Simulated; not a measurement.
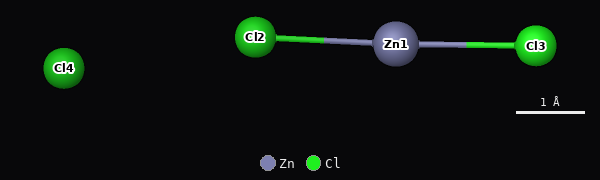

The structure as given in the input (ball-and-stick view, seen at a tilt; atoms are numbered from 1 in the order of the input). Sticks mark near contacts. Bond lengths as drawn: Cl–Zn 2.09 to 2.10 Å.

# Molecular dynamics, with input and output: ZnCl3 (part 1 of 3)

The run: molecular dynamics of ZnCl3, multiplicity 2. Method and program: UKS r2SCAN-D4/def2-SVP.

It belongs to a series of runs on one base structure; here: dynamics from the highest image of the converged band. Figures and captions count atoms from 1; the log counts them from 0 in places.

**The program's output**
```
Engine: dft, aarch64-unknown-linux-gnu
Functional definition: r2SCAN
  parameter k0 = 0.174
  parameter k1 = 0.065
  parameter a1 = 4.9479
  exchange = r2scan_x(k0 = k0, k1 = k1, a1 = a1)
  correlation = r2scan_c
943 factors; their error is unknown
mean field evaluation 1: about -85963.2074 eV, gradient 3.4e1 eV
mean field evaluation 2: about -85947.9777 eV, gradient 6.4e1 eV
mean field evaluation 4: about -85967.3311 eV, gradient 6.7e0 eV
mean field evaluation 8: about -85967.6353 eV, gradient 2.2e-1 eV
mean field evaluation 16: about -85967.5761 eV, gradient 6.3e-3 eV
mean field evaluation 32: about -85967.5761 eV, gradient 6.2e-7 eV
mean field -85967.57606290 eV, -3159.2501493958 hartree, gradient 1.2e-6 eV, S^2 0.752908; 6 other end points of the search recorded, 0 dependent functions left out
the calculation of the forces begins
reference -85967.57608085 eV, -3159.2501500552 hartree; 41, 40 occupied and 44, 45 virtual orbitals, 943 factors
md step     0: t =     0.00 fs  T =   100.0 K  F+E_penalty+E_count = -85967.59929153 eV  E_kin = 0.025852 eV  conserved = -85967.57343953 eV  (170 SCF iters)
these checks for a lower state are left out or cut short: starts, cluster_reference, orbital_swaps, neighbouring_geometries, increment
943 factors; their error is unknown
mean field evaluation 64: about -85967.5760 eV, gradient 1.7e-5 eV
mean field -85967.57598112 eV, -3159.2501463903 hartree, gradient 3.1e-6 eV, S^2 0.752908; 0 other end points of the search recorded, 0 dependent functions left out
the calculation of the forces begins
reference -85967.57599906 eV, -3159.2501470496 hartree; 41, 40 occupied and 44, 45 virtual orbitals, 943 factors
md step     1: t =     0.50 fs  T =    99.7 K  F+E_penalty+E_count = -85967.59921253 eV  E_kin = 0.025773 eV  conserved = -85967.57343952 eV  (39 SCF iters)
[... from here on the SCF iterations and repeated set-up lines of each step are left out, up to the last step ...]
md step     2: t =     1.00 fs  T =    99.3 K  F+E_penalty+E_count = -85967.59911025 eV  E_kin = 0.025671 eV  conserved = -85967.57343950 eV  (39 SCF iters)
md step     3: t =     1.50 fs  T =    98.8 K  F+E_penalty+E_count = -85967.59898508 eV  E_kin = 0.025546 eV  conserved = -85967.57343946 eV  (39 SCF iters)
md step     4: t =     2.00 fs  T =    98.2 K  F+E_penalty+E_count = -85967.59883760 eV  E_kin = 0.025398 eV  conserved = -85967.57343941 eV  (40 SCF iters)
md step     5: t =     2.50 fs  T =    97.6 K  F+E_penalty+E_count = -85967.59866860 eV  E_kin = 0.025229 eV  conserved = -85967.57343935 eV  (39 SCF iters)
md step     6: t =     3.00 fs  T =    96.9 K  F+E_penalty+E_count = -85967.59847902 eV  E_kin = 0.025040 eV  conserved = -85967.57343928 eV  (39 SCF iters)
md step     7: t =     3.50 fs  T =    96.0 K  F+E_penalty+E_count = -85967.59827001 eV  E_kin = 0.024831 eV  conserved = -85967.57343920 eV  (40 SCF iters)
md step     8: t =     4.00 fs  T =    95.2 K  F+E_penalty+E_count = -85967.59804286 eV  E_kin = 0.024604 eV  conserved = -85967.57343911 eV  (40 SCF iters)
md step     9: t =     4.50 fs  T =    94.2 K  F+E_penalty+E_count = -85967.59779902 eV  E_kin = 0.024360 eV  conserved = -85967.57343901 eV  (39 SCF iters)
md step    10: t =     5.00 fs  T =    93.2 K  F+E_penalty+E_count = -85967.59754008 eV  E_kin = 0.024101 eV  conserved = -85967.57343890 eV  (40 SCF iters)
md step    11: t =     5.50 fs  T =    92.2 K  F+E_penalty+E_count = -85967.59726775 eV  E_kin = 0.023829 eV  conserved = -85967.57343879 eV  (40 SCF iters)
md step    12: t =     6.00 fs  T =    91.1 K  F+E_penalty+E_count = -85967.59698386 eV  E_kin = 0.023545 eV  conserved = -85967.57343867 eV  (39 SCF iters)
md step    13: t =     6.50 fs  T =    89.9 K  F+E_penalty+E_count = -85967.59669031 eV  E_kin = 0.023252 eV  conserved = -85967.57343855 eV  (38 SCF iters)
md step    14: t =     7.00 fs  T =    88.8 K  F+E_penalty+E_count = -85967.59638909 eV  E_kin = 0.022951 eV  conserved = -85967.57343842 eV  (39 SCF iters)
md step    15: t =     7.50 fs  T =    87.6 K  F+E_penalty+E_count = -85967.59608225 eV  E_kin = 0.022644 eV  conserved = -85967.57343829 eV  (38 SCF iters)
md step    16: t =     8.00 fs  T =    86.4 K  F+E_penalty+E_count = -85967.59577188 eV  E_kin = 0.022334 eV  conserved = -85967.57343816 eV  (38 SCF iters)
md step    17: t =     8.50 fs  T =    85.2 K  F+E_penalty+E_count = -85967.59546007 eV  E_kin = 0.022022 eV  conserved = -85967.57343803 eV  (38 SCF iters)
md step    18: t =     9.00 fs  T =    84.0 K  F+E_penalty+E_count = -85967.59514893 eV  E_kin = 0.021711 eV  conserved = -85967.57343790 eV  (38 SCF iters)
md step    19: t =     9.50 fs  T =    82.8 K  F+E_penalty+E_count = -85967.59484056 eV  E_kin = 0.021403 eV  conserved = -85967.57343777 eV  (37 SCF iters)
md step    20: t =    10.00 fs  T =    81.6 K  F+E_penalty+E_count = -85967.59453700 eV  E_kin = 0.021099 eV  conserved = -85967.57343764 eV  (37 SCF iters)
md step    21: t =    10.50 fs  T =    80.5 K  F+E_penalty+E_count = -85967.59424025 eV  E_kin = 0.020803 eV  conserved = -85967.57343752 eV  (37 SCF iters)
md step    22: t =    11.00 fs  T =    79.4 K  F+E_penalty+E_count = -85967.59395224 eV  E_kin = 0.020515 eV  conserved = -85967.57343741 eV  (37 SCF iters)
md step    23: t =    11.50 fs  T =    78.3 K  F+E_penalty+E_count = -85967.59367481 eV  E_kin = 0.020238 eV  conserved = -85967.57343730 eV  (36 SCF iters)
md step    24: t =    12.00 fs  T =    77.3 K  F+E_penalty+E_count = -85967.59340968 eV  E_kin = 0.019972 eV  conserved = -85967.57343720 eV  (65 SCF iters)
md step    25: t =    12.50 fs  T =    76.3 K  F+E_penalty+E_count = -85967.59315846 eV  E_kin = 0.019721 eV  conserved = -85967.57343711 eV  (36 SCF iters)
md step    26: t =    13.00 fs  T =    75.4 K  F+E_penalty+E_count = -85967.59292264 eV  E_kin = 0.019486 eV  conserved = -85967.57343702 eV  (65 SCF iters)
md step    27: t =    13.50 fs  T =    74.5 K  F+E_penalty+E_count = -85967.59270353 eV  E_kin = 0.019267 eV  conserved = -85967.57343695 eV  (65 SCF iters)
md step    28: t =    14.00 fs  T =    73.7 K  F+E_penalty+E_count = -85967.59250230 eV  E_kin = 0.019065 eV  conserved = -85967.57343689 eV  (66 SCF iters)
md step    29: t =    14.50 fs  T =    73.0 K  F+E_penalty+E_count = -85967.59231994 eV  E_kin = 0.018883 eV  conserved = -85967.57343684 eV  (65 SCF iters)
md step    30: t =    15.00 fs  T =    72.4 K  F+E_penalty+E_count = -85967.59215727 eV  E_kin = 0.018720 eV  conserved = -85967.57343680 eV  (65 SCF iters)
md step    31: t =    15.50 fs  T =    71.9 K  F+E_penalty+E_count = -85967.59201492 eV  E_kin = 0.018578 eV  conserved = -85967.57343677 eV  (65 SCF iters)
md step    32: t =    16.00 fs  T =    71.4 K  F+E_penalty+E_count = -85967.59189333 eV  E_kin = 0.018457 eV  conserved = -85967.57343676 eV  (65 SCF iters)
md step    33: t =    16.50 fs  T =    71.0 K  F+E_penalty+E_count = -85967.59179273 eV  E_kin = 0.018356 eV  conserved = -85967.57343675 eV  (66 SCF iters)
md step    34: t =    17.00 fs  T =    70.7 K  F+E_penalty+E_count = -85967.59171318 eV  E_kin = 0.018276 eV  conserved = -85967.57343676 eV  (66 SCF iters)
md step    35: t =    17.50 fs  T =    70.5 K  F+E_penalty+E_count = -85967.59165452 eV  E_kin = 0.018218 eV  conserved = -85967.57343679 eV  (66 SCF iters)
md step    36: t =    18.00 fs  T =    70.3 K  F+E_penalty+E_count = -85967.59161641 eV  E_kin = 0.018180 eV  conserved = -85967.57343682 eV  (66 SCF iters)
md step    37: t =    18.50 fs  T =    70.3 K  F+E_penalty+E_count = -85967.59159830 eV  E_kin = 0.018161 eV  conserved = -85967.57343686 eV  (66 SCF iters)
md step    38: t =    19.00 fs  T =    70.3 K  F+E_penalty+E_count = -85967.59159948 eV  E_kin = 0.018163 eV  conserved = -85967.57343692 eV  (62 SCF iters)
md step    39: t =    19.50 fs  T =    70.3 K  F+E_penalty+E_count = -85967.59161903 eV  E_kin = 0.018182 eV  conserved = -85967.57343699 eV  (64 SCF iters)
md step    40: t =    20.00 fs  T =    70.5 K  F+E_penalty+E_count = -85967.59165591 eV  E_kin = 0.018219 eV  conserved = -85967.57343709 eV  (64 SCF iters)
md step    41: t =    20.50 fs  T =    70.7 K  F+E_penalty+E_count = -85967.59170883 eV  E_kin = 0.018272 eV  conserved = -85967.57343718 eV  (64 SCF iters)
md step    42: t =    21.00 fs  T =    70.9 K  F+E_penalty+E_count = -85967.59177642 eV  E_kin = 0.018339 eV  conserved = -85967.57343727 eV  (64 SCF iters)
md step    43: t =    21.50 fs  T =    71.3 K  F+E_penalty+E_count = -85967.59185716 eV  E_kin = 0.018420 eV  conserved = -85967.57343738 eV  (66 SCF iters)
md step    44: t =    22.00 fs  T =    71.6 K  F+E_penalty+E_count = -85967.59194940 eV  E_kin = 0.018512 eV  conserved = -85967.57343749 eV  (66 SCF iters)
md step    45: t =    22.50 fs  T =    72.0 K  F+E_penalty+E_count = -85967.59205138 eV  E_kin = 0.018614 eV  conserved = -85967.57343760 eV  (65 SCF iters)
md step    46: t =    23.00 fs  T =    72.4 K  F+E_penalty+E_count = -85967.59216126 eV  E_kin = 0.018724 eV  conserved = -85967.57343772 eV  (64 SCF iters)
md step    47: t =    23.50 fs  T =    72.9 K  F+E_penalty+E_count = -85967.59227710 eV  E_kin = 0.018839 eV  conserved = -85967.57343785 eV  (63 SCF iters)
md step    48: t =    24.00 fs  T =    73.3 K  F+E_penalty+E_count = -85967.59239692 eV  E_kin = 0.018959 eV  conserved = -85967.57343797 eV  (63 SCF iters)
md step    49: t =    24.50 fs  T =    73.8 K  F+E_penalty+E_count = -85967.59251869 eV  E_kin = 0.019081 eV  conserved = -85967.57343810 eV  (65 SCF iters)
md step    50: t =    25.00 fs  T =    74.3 K  F+E_penalty+E_count = -85967.59264036 eV  E_kin = 0.019202 eV  conserved = -85967.57343823 eV  (64 SCF iters)
md step    51: t =    25.50 fs  T =    74.7 K  F+E_penalty+E_count = -85967.59275989 eV  E_kin = 0.019322 eV  conserved = -85967.57343836 eV  (63 SCF iters)
md step    52: t =    26.00 fs  T =    75.2 K  F+E_penalty+E_count = -85967.59287522 eV  E_kin = 0.019437 eV  conserved = -85967.57343848 eV  (65 SCF iters)
md step    53: t =    26.50 fs  T =    75.6 K  F+E_penalty+E_count = -85967.59298436 eV  E_kin = 0.019546 eV  conserved = -85967.57343860 eV  (64 SCF iters)
md step    54: t =    27.00 fs  T =    76.0 K  F+E_penalty+E_count = -85967.59308534 eV  E_kin = 0.019647 eV  conserved = -85967.57343872 eV  (36 SCF iters)
md step    55: t =    27.50 fs  T =    76.3 K  F+E_penalty+E_count = -85967.59317628 eV  E_kin = 0.019737 eV  conserved = -85967.57343883 eV  (37 SCF iters)
md step    56: t =    28.00 fs  T =    76.7 K  F+E_penalty+E_count = -85967.59325537 eV  E_kin = 0.019816 eV  conserved = -85967.57343894 eV  (37 SCF iters)
md step    57: t =    28.50 fs  T =    76.9 K  F+E_penalty+E_count = -85967.59332090 eV  E_kin = 0.019882 eV  conserved = -85967.57343903 eV  (36 SCF iters)
md step    58: t =    29.00 fs  T =    77.1 K  F+E_penalty+E_count = -85967.59337130 eV  E_kin = 0.019932 eV  conserved = -85967.57343912 eV  (36 SCF iters)
md step    59: t =    29.50 fs  T =    77.2 K  F+E_penalty+E_count = -85967.59340510 eV  E_kin = 0.019966 eV  conserved = -85967.57343920 eV  (36 SCF iters)
md step    60: t =    30.00 fs  T =    77.3 K  F+E_penalty+E_count = -85967.59342098 eV  E_kin = 0.019982 eV  conserved = -85967.57343927 eV  (35 SCF iters)
md step    61: t =    30.50 fs  T =    77.3 K  F+E_penalty+E_count = -85967.59341779 eV  E_kin = 0.019978 eV  conserved = -85967.57343934 eV  (36 SCF iters)
md step    62: t =    31.00 fs  T =    77.2 K  F+E_penalty+E_count = -85967.59339452 eV  E_kin = 0.019955 eV  conserved = -85967.57343937 eV  (37 SCF iters)
md step    63: t =    31.50 fs  T =    77.0 K  F+E_penalty+E_count = -85967.59335038 eV  E_kin = 0.019911 eV  conserved = -85967.57343941 eV  (37 SCF iters)
md step    64: t =    32.00 fs  T =    76.8 K  F+E_penalty+E_count = -85967.59328472 eV  E_kin = 0.019845 eV  conserved = -85967.57343944 eV  (36 SCF iters)
md step    65: t =    32.50 fs  T =    76.4 K  F+E_penalty+E_count = -85967.59319708 eV  E_kin = 0.019758 eV  conserved = -85967.57343945 eV  (127 SCF iters)
md step    66: t =    33.00 fs  T =    76.0 K  F+E_penalty+E_count = -85967.59308720 eV  E_kin = 0.019648 eV  conserved = -85967.57343945 eV  (36 SCF iters)
md step    67: t =    33.50 fs  T =    75.5 K  F+E_penalty+E_count = -85967.59295502 eV  E_kin = 0.019516 eV  conserved = -85967.57343944 eV  (36 SCF iters)
md step    68: t =    34.00 fs  T =    74.9 K  F+E_penalty+E_count = -85967.59280066 eV  E_kin = 0.019361 eV  conserved = -85967.57343942 eV  (36 SCF iters)
md step    69: t =    34.50 fs  T =    74.2 K  F+E_penalty+E_count = -85967.59262444 eV  E_kin = 0.019185 eV  conserved = -85967.57343939 eV  (37 SCF iters)
md step    70: t =    35.00 fs  T =    73.4 K  F+E_penalty+E_count = -85967.59242688 eV  E_kin = 0.018988 eV  conserved = -85967.57343935 eV  (37 SCF iters)
md step    71: t =    35.50 fs  T =    72.6 K  F+E_penalty+E_count = -85967.59220866 eV  E_kin = 0.018769 eV  conserved = -85967.57343929 eV  (35 SCF iters)
md step    72: t =    36.00 fs  T =    71.7 K  F+E_penalty+E_count = -85967.59197067 eV  E_kin = 0.018531 eV  conserved = -85967.57343922 eV  (36 SCF iters)
md step    73: t =    36.50 fs  T =    70.7 K  F+E_penalty+E_count = -85967.59171396 eV  E_kin = 0.018275 eV  conserved = -85967.57343915 eV  (37 SCF iters)
md step    74: t =    37.00 fs  T =    69.6 K  F+E_penalty+E_count = -85967.59143973 eV  E_kin = 0.018001 eV  conserved = -85967.57343906 eV  (38 SCF iters)
md step    75: t =    37.50 fs  T =    68.5 K  F+E_penalty+E_count = -85967.59114937 eV  E_kin = 0.017710 eV  conserved = -85967.57343897 eV  (38 SCF iters)
md step    76: t =    38.00 fs  T =    67.3 K  F+E_penalty+E_count = -85967.59084439 eV  E_kin = 0.017406 eV  conserved = -85967.57343886 eV  (37 SCF iters)
md step    77: t =    38.50 fs  T =    66.1 K  F+E_penalty+E_count = -85967.59052642 eV  E_kin = 0.017088 eV  conserved = -85967.57343875 eV  (38 SCF iters)
md step    78: t =    39.00 fs  T =    64.8 K  F+E_penalty+E_count = -85967.59019722 eV  E_kin = 0.016759 eV  conserved = -85967.57343864 eV  (35 SCF iters)
md step    79: t =    39.50 fs  T =    63.5 K  F+E_penalty+E_count = -85967.58985865 eV  E_kin = 0.016420 eV  conserved = -85967.57343851 eV  (37 SCF iters)
md step    80: t =    40.00 fs  T =    62.2 K  F+E_penalty+E_count = -85967.58951266 eV  E_kin = 0.016074 eV  conserved = -85967.57343839 eV  (35 SCF iters)
md step    81: t =    40.50 fs  T =    60.8 K  F+E_penalty+E_count = -85967.58916091 eV  E_kin = 0.015723 eV  conserved = -85967.57343793 eV  (36 SCF iters)
md step    82: t =    41.00 fs  T =    59.4 K  F+E_penalty+E_count = -85967.58880615 eV  E_kin = 0.015368 eV  conserved = -85967.57343780 eV  (35 SCF iters)
md step    83: t =    41.50 fs  T =    58.1 K  F+E_penalty+E_count = -85967.58845012 eV  E_kin = 0.015012 eV  conserved = -85967.57343766 eV  (36 SCF iters)
md step    84: t =    42.00 fs  T =    56.7 K  F+E_penalty+E_count = -85967.58809493 eV  E_kin = 0.014657 eV  conserved = -85967.57343753 eV  (36 SCF iters)
md step    85: t =    42.50 fs  T =    55.3 K  F+E_penalty+E_count = -85967.58774279 eV  E_kin = 0.014305 eV  conserved = -85967.57343751 eV  (36 SCF iters)
md step    86: t =    43.00 fs  T =    54.0 K  F+E_penalty+E_count = -85967.58739556 eV  E_kin = 0.013958 eV  conserved = -85967.57343738 eV  (36 SCF iters)
md step    87: t =    43.50 fs  T =    52.7 K  F+E_penalty+E_count = -85967.58705539 eV  E_kin = 0.013618 eV  conserved = -85967.57343725 eV  (36 SCF iters)
md step    88: t =    44.00 fs  T =    51.4 K  F+E_penalty+E_count = -85967.58672424 eV  E_kin = 0.013287 eV  conserved = -85967.57343714 eV  (36 SCF iters)
md step    89: t =    44.50 fs  T =    50.2 K  F+E_penalty+E_count = -85967.58640402 eV  E_kin = 0.012967 eV  conserved = -85967.57343702 eV  (35 SCF iters)
md step    90: t =    45.00 fs  T =    49.0 K  F+E_penalty+E_count = -85967.58609651 eV  E_kin = 0.012660 eV  conserved = -85967.57343692 eV  (35 SCF iters)
md step    91: t =    45.50 fs  T =    47.8 K  F+E_penalty+E_count = -85967.58580342 eV  E_kin = 0.012367 eV  conserved = -85967.57343682 eV  (34 SCF iters)
md step    92: t =    46.00 fs  T =    46.8 K  F+E_penalty+E_count = -85967.58552629 eV  E_kin = 0.012090 eV  conserved = -85967.57343674 eV  (35 SCF iters)
md step    93: t =    46.50 fs  T =    45.8 K  F+E_penalty+E_count = -85967.58526656 eV  E_kin = 0.011830 eV  conserved = -85967.57343666 eV  (34 SCF iters)
md step    94: t =    47.00 fs  T =    44.8 K  F+E_penalty+E_count = -85967.58502548 eV  E_kin = 0.011589 eV  conserved = -85967.57343659 eV  (34 SCF iters)
md step    95: t =    47.50 fs  T =    44.0 K  F+E_penalty+E_count = -85967.58480416 eV  E_kin = 0.011368 eV  conserved = -85967.57343653 eV  (35 SCF iters)
md step    96: t =    48.00 fs  T =    43.2 K  F+E_penalty+E_count = -85967.58460352 eV  E_kin = 0.011167 eV  conserved = -85967.57343648 eV  (35 SCF iters)
md step    97: t =    48.50 fs  T =    42.5 K  F+E_penalty+E_count = -85967.58442432 eV  E_kin = 0.010988 eV  conserved = -85967.57343645 eV  (35 SCF iters)
md step    98: t =    49.00 fs  T =    41.9 K  F+E_penalty+E_count = -85967.58426710 eV  E_kin = 0.010831 eV  conserved = -85967.57343643 eV  (35 SCF iters)
md step    99: t =    49.50 fs  T =    41.4 K  F+E_penalty+E_count = -85967.58413223 eV  E_kin = 0.010696 eV  conserved = -85967.57343642 eV  (34 SCF iters)
md step   100: t =    50.00 fs  T =    40.9 K  F+E_penalty+E_count = -85967.58401985 eV  E_kin = 0.010583 eV  conserved = -85967.57343642 eV  (34 SCF iters)
md step   101: t =    50.50 fs  T =    40.6 K  F+E_penalty+E_count = -85967.58392994 eV  E_kin = 0.010494 eV  conserved = -85967.57343643 eV  (33 SCF iters)
md step   102: t =    51.00 fs  T =    40.3 K  F+E_penalty+E_count = -85967.58386225 eV  E_kin = 0.010426 eV  conserved = -85967.57343646 eV  (34 SCF iters)
md step   103: t =    51.50 fs  T =    40.2 K  F+E_penalty+E_count = -85967.58381635 eV  E_kin = 0.010380 eV  conserved = -85967.57343650 eV  (33 SCF iters)
md step   104: t =    52.00 fs  T =    40.1 K  F+E_penalty+E_count = -85967.58379162 eV  E_kin = 0.010355 eV  conserved = -85967.57343655 eV  (33 SCF iters)
md step   105: t =    52.50 fs  T =    40.0 K  F+E_penalty+E_count = -85967.58378723 eV  E_kin = 0.010351 eV  conserved = -85967.57343661 eV  (33 SCF iters)
md step   106: t =    53.00 fs  T =    40.1 K  F+E_penalty+E_count = -85967.58380219 eV  E_kin = 0.010366 eV  conserved = -85967.57343669 eV  (33 SCF iters)
md step   107: t =    53.50 fs  T =    40.2 K  F+E_penalty+E_count = -85967.58383535 eV  E_kin = 0.010399 eV  conserved = -85967.57343677 eV  (33 SCF iters)
md step   108: t =    54.00 fs  T =    40.4 K  F+E_penalty+E_count = -85967.58388537 eV  E_kin = 0.010449 eV  conserved = -85967.57343686 eV  (34 SCF iters)
md step   109: t =    54.50 fs  T =    40.7 K  F+E_penalty+E_count = -85967.58395080 eV  E_kin = 0.010514 eV  conserved = -85967.57343696 eV  (34 SCF iters)
md step   110: t =    55.00 fs  T =    41.0 K  F+E_penalty+E_count = -85967.58403003 eV  E_kin = 0.010593 eV  conserved = -85967.57343707 eV  (34 SCF iters)
md step   111: t =    55.50 fs  T =    41.3 K  F+E_penalty+E_count = -85967.58412134 eV  E_kin = 0.010684 eV  conserved = -85967.57343718 eV  (35 SCF iters)
md step   112: t =    56.00 fs  T =    41.7 K  F+E_penalty+E_count = -85967.58422292 eV  E_kin = 0.010786 eV  conserved = -85967.57343730 eV  (35 SCF iters)
```

Cost: the r2SCAN-D4/def2-SVP dynamics run behind this (4 atoms in its input) took 13 min on 4 threads of Arm Neoverse V1, with a peak memory of 0.25 GiB. The command was `dft run input.yaml --threads 4 --pin off --max-ram 5120MiB --backend cpu --events-out ev --progress --plain --runs-dir out`. The host was shared, so the time is rough. The program was a development build.
